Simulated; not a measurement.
# SiF3: frequency calculation

System: SiF3, multiplicity 2, SMILES F[Si](F)F.
Method: MP2/6-31G*, UHF.

The geometry was optimised with MP2/6-31G*. Figures and captions count atoms from 1; the log counts them from 0 in places.

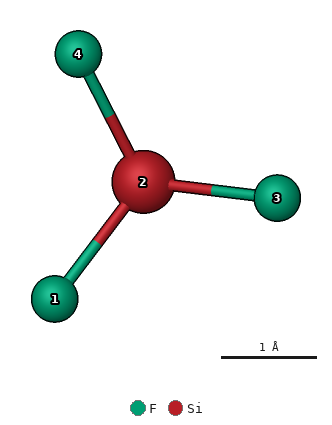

Figure 1. The structure (ball-and-stick view, seen on its broad side; atoms are numbered from 1 in the order of the input).

Key numbers:

- outcome: converged
- total energy: −587.964374 hartree
- SCF energy: −587.379628 hartree
- MP2 energy: −587.964374 hartree
- correlation energy: −0.584746 hartree
- basis functions: 64
- largest force: 0.000 eV/Å
- ⟨S²⟩: 0.752
- SCF solution under orbital rotations: stable
- zero-point energy: 0.008703 hartree
- wavenumbers, lowest and highest: 288 and 993 cm⁻¹
- hardware: 1 thread of Arm Neoverse V2, 24 GiB of memory available, shared host
- wall time: 17 s
- peak memory: 0.14 GiB

The input:
```yaml
basis:
  gaussian: {orbitals: "6-31G*"}
crystal:
  periodic: [false, false, false]
  atoms:
    - symbol: F
      position_ang: [0.794625, -0.513392, 1.169050]
    - symbol: Si
      position_ang: [-0.282946, 0.213315, 0.234517]
    - symbol: F
      position_ang: [-1.009479, -0.903908, -0.652373]
    - symbol: F
      position_ang: [0.497800, 1.203984, -0.751193]
magnetization: {spin_polarized: true, initial_magnetization: 1}
correlation: {method: mp2}
phonons: {temperatures: {t_min: 298.15, t_max: 298.15, t_step: 1}}
```

Command:
```bash
dft run input.yaml --threads 1 --pin off --max-ram 3480MiB --events-out events.jsonl --progress --plain --runs-dir runs
```

What the program printed:
```
Functional definition: HF
  name "HF"
  exchange = exact_x
  correlation = 0
these checks for a lower state are left out or cut short: cluster_reference
583 factors; integrals over basis functions are off by at most 1.8e-4 eV
mean field evaluation 1: about -15980.4489 eV, gradient 2.7e1 eV
mean field evaluation 2: about -15980.4907 eV, gradient 2.7e1 eV
mean field evaluation 4: about -15983.3553 eV, gradient 2.0e0 eV
mean field evaluation 8: about -15983.4129 eV, gradient 2.6e-1 eV
mean field -15983.41392930 eV, -587.3796279547 hartree, gradient 8.0e-6 eV, S^2 0.752188; 0 other end points of the search recorded, 0 dependent functions left out
8 core orbitals not correlated: weight in the atoms' cores, before any rotation towards them, 1.000 or more for the frozen orbitals, at most 0.000 for the correlated occupied ones
reference -15983.41392930 eV, -587.3796279547 hartree; 13, 12 occupied and 43, 44 virtual orbitals, 583 factors
second order -15.91173918 eV of doubles, -0.00000000 eV of singles
the calculation of the forces begins
mean field evaluation 16: about -15983.4139 eV, gradient 8.0e-6 eV
these checks for a lower state are left out or cut short: starts, cluster_reference, orbital_swaps, neighbouring_geometries, increment
583 factors; integrals over basis functions are off by at most 1.8e-4 eV
mean field -15983.41219185 eV, -587.3795641046 hartree, gradient 1.6e-6 eV, S^2 0.752193; 0 other end points of the search recorded, 0 dependent functions left out
[... from here on the field's lines of each further geometry are left out, up to the last ...]
8 core orbitals not correlated: weight in the atoms' cores, before any rotation towards them, 1.000 or more for the frozen orbitals, at most 0.000 for the correlated occupied ones
reference -15983.41490865 eV, -587.3796639450 hartree; 13, 12 occupied and 43, 44 virtual orbitals, 583 factors
second order -15.91074071 eV of doubles, -0.00000000 eV of singles
the calculation of the forces begins
these checks for a lower state are left out or cut short: starts, cluster_reference, orbital_swaps, neighbouring_geometries, increment
583 factors; integrals over basis functions are off by at most 1.8e-4 eV
mean field evaluation 128: about -15983.4129 eV, gradient 8.2e-5 eV
mean field -15983.41290853 eV, -587.3795904421 hartree, gradient 1.1e-6 eV, S^2 0.752190; 0 other end points of the search recorded, 0 dependent functions left out
8 core orbitals not correlated: weight in the atoms' cores, before any rotation towards them, 1.000 or more for the frozen orbitals, at most 0.000 for the correlated occupied ones
reference -15983.41290853 eV, -587.3795904421 hartree; 13, 12 occupied and 43, 44 virtual orbitals, 583 factors
second order -15.91274060 eV of doubles, -0.00000000 eV of singles
the calculation of the forces begins
Total energy: -15999.32566848 eV, -587.9643735840 hartree
Atom 0 at     0.794625    -0.513392     1.169050 Å, force     0.000030    -0.000056    -0.000037 eV/Å
Atom 1 at    -0.282946     0.213315     0.234517 Å, force    -0.000108     0.000147     0.000148 eV/Å
Atom 2 at    -1.009479    -0.903908    -0.652373 Å, force     0.000051    -0.000053    -0.000055 eV/Å
Atom 3 at     0.497800     1.203984    -0.751193 Å, force     0.000027    -0.000038    -0.000056 eV/Å
Dipole moment:    -0.196564     0.148188     0.162917 e Å
Vibrations: 287.91 287.91 409.78 848.12 993.22 993.22 cm⁻¹, zero-point energy 0.236819 eV
Checks for a lower state left out: cluster_reference
```

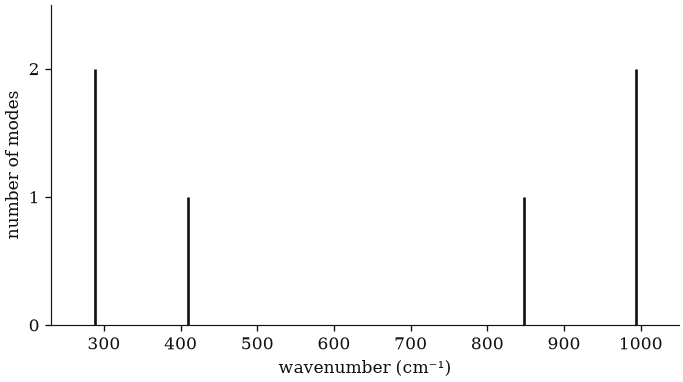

Figure 2. Harmonic vibrational wavenumbers from the force constants; neighbouring modes closer than 3 cm⁻¹ are counted in one stick. 6 modes from 288 to 993 cm⁻¹, none imaginary.
